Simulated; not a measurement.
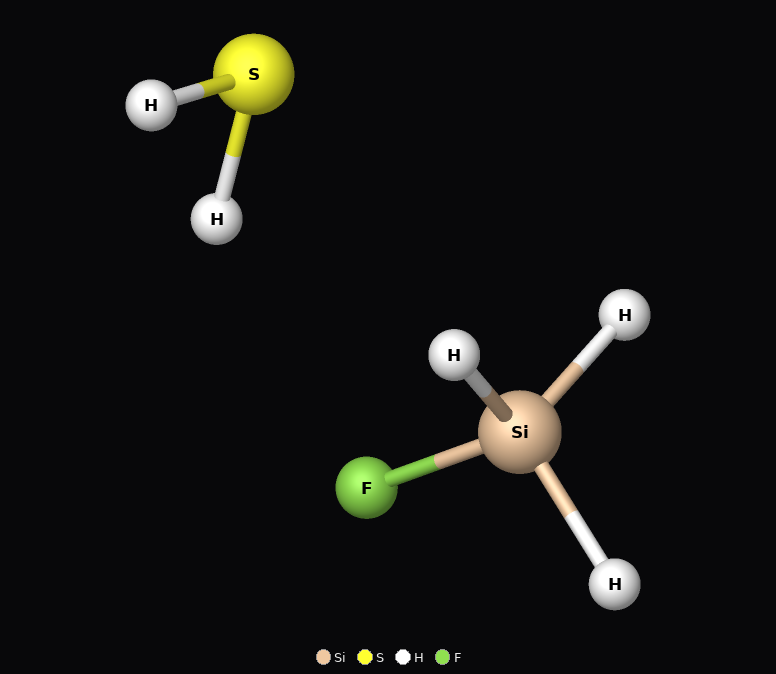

Sticks follow a distance rule. Harmonic vibrations computed with RKS PBE0-D4/def2-TZVP at a stationary point of the same level.

How many imaginary frequencies does it have?

Answer. A minimum: no imaginary frequency, and the lowest mode lies at 54 cm⁻¹.

List the wavenumbers.

Answer. 18 modes: 54, 62, 89, 103, 155, 190, 719, 719, 866, 944, 961, 982, 1210, 2242, 2258, 2267, 2723, 2738 cm⁻¹.

Time and hardware: the PBE0-D4/def2-TZVP vibrational analysis behind this (8 atoms in its input) needed 60 s (wall time) on 2 threads (processor not recorded). The program was a development build.
